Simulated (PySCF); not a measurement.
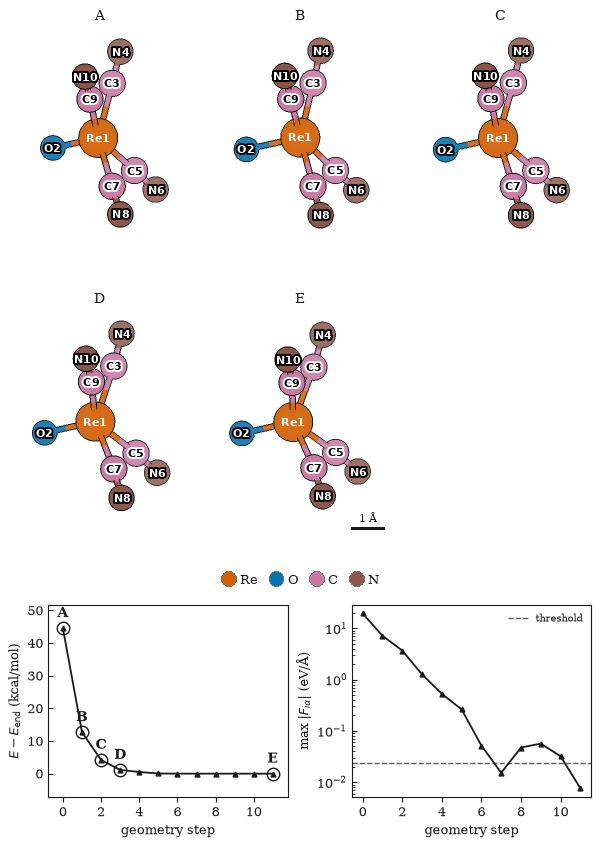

Frames of a relaxation of ReC₄N₄O (charge +1), marked on the history of the run. The picture is a ball-and-stick view, seen from a free direction.

The calculation used RKS BP86, Re def2-SVP with ECP60, O def2-SVP, C def2-SVP, N def2-SVP; non-relativistic Hamiltonian with scalar-relativistic core potentials; density fitting in PySCF 2.14.0.

Input file:
```
mol = gto.M(atom='''
Re    -0.00000    -0.00000     0.12644
O     -0.00000    -0.00000     1.60644
C      1.96130    -0.00000    -0.33116
N      3.10070    -0.00000    -0.59696
C      0.00000     1.96130    -0.33116
N      0.00000     3.10070    -0.59696
C     -1.96130     0.00000    -0.33116
N     -3.10070     0.00000    -0.59696
C     -0.00000    -1.96130    -0.33116
N     -0.00000    -3.10070    -0.59696''',
    basis={'Re': 'def2-SVP', 'O': 'def2-SVP', 'C': 'def2-SVP', 'N': 'def2-SVP'},
    ecp={'Re': 'def2-SVP'},
    charge=1, spin=0)
mf = dft.RKS(mol, xc='B88,P86')
mf.grids.atom_grid = (50, 194)  # f atoms: at least (60, 302), unpruned
mf = mf.density_fit()  # Re def2-universal-JKFIT, O def2-universal-JKFIT, C def2-universal-JKFIT, N def2-universal-JKFIT
mf.conv_tol = 1e-08; mf.max_cycle = 55
mf.kernel(dm0)
# quasi-Newton relaxation in Cartesian coordinates to a largest gradient under 0.00045 Eh/bohr, steps kept in the point group
```

Command:
```bash
OMP_NUM_THREADS=4 python run.py
```

Q: What happens along the run?

A: The atom that moves furthest after the best rigid fit is O2 (0.36 Å). Largest moves by element: O 0.36 Å, Re 0.16 Å, N 0.08 Å, C 0.07 Å. Near-neighbour distances that change, for instance: Re1–O2 1.480 → 1.677 Å, C3–N4 1.170 → 1.192 Å, Re1–C3 2.014 → 2.032 Å. Among the angles between lasting bonds that change: C3–Re1–C7 153.7° → 141.3°, O2–Re1–C3 103.1° → 109.4°, Re1–C3–N4 180.0° → 174.7°. Over 11 geometry steps the energy falls by 44.6 kcal/mol. The largest force component goes from 19 to 0.0076 eV/Å. The forces were under the threshold at step 7 (counted from 0), but the run went on from there. From step 0 to 1: O2 moves most (0.21 Å), energy −31.9 kcal/mol. From step 1 to 2: Re1 moves most (0.07 Å), energy −8.47 kcal/mol. From step 2 to 3: Re1 moves most (0.09 Å), energy −3.08 kcal/mol. From step 3 to 11: O2 moves most (0.09 Å), energy −1.14 kcal/mol.

Cost: the PySCF run behind this (10 atoms in its input) took 70 s of wall time on 4 threads of Arm Neoverse V1. The host was shared with other jobs.
